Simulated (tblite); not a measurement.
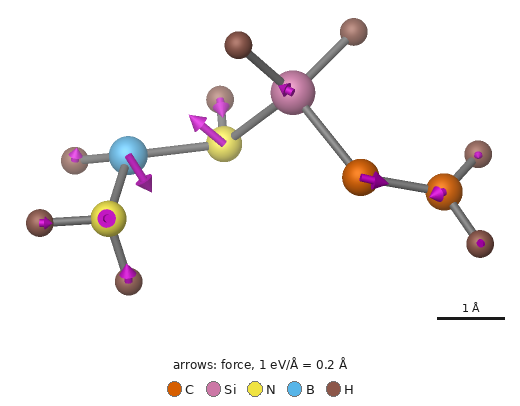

Starting geometry of C$_{2}$H$_{8}$BN$_{2}$Si (multiplicity 2) with the computed forces as purple arrows. The picture is a ball-and-stick view, seen at a tilt.

Level of theory: GFN2-xTB geometry optimisation, gas phase (tblite 0.8.0). 

What follows when this structure is relaxed?

Answer. It isn't relaxed: the largest force vector, on an N atom, is 3.55 eV/Å. The final displacements have little in common with the starting forces (cosine between the two patterns 0.30). The atom that moves furthest after the best rigid fit is an H atom (1.52 Å). By element the largest moves are H 1.52 Å, N 0.80 Å, C 0.68 Å, Si 0.46 Å, B 0.31 Å. Some distances before and after: B–N 1.533 → 1.393 Å, B–N 1.538 → 1.423 Å, H–N 1.059 → 1.007 Å, N–Si 1.778 → 1.732 Å. Among the angles between lasting bonds that change: C–C–Si 122.7° → 155.1°, Si–N–B 112.5° → 131.0°, B–N–H 106.5° → 124.3°. Among other motions, groups turn about C–Si by about 25°. Over 174 geometry steps the energy falls by 46.7 kcal/mol. Cost: 0.72 s on 1 thread of Arm Neoverse V2 (shared host).
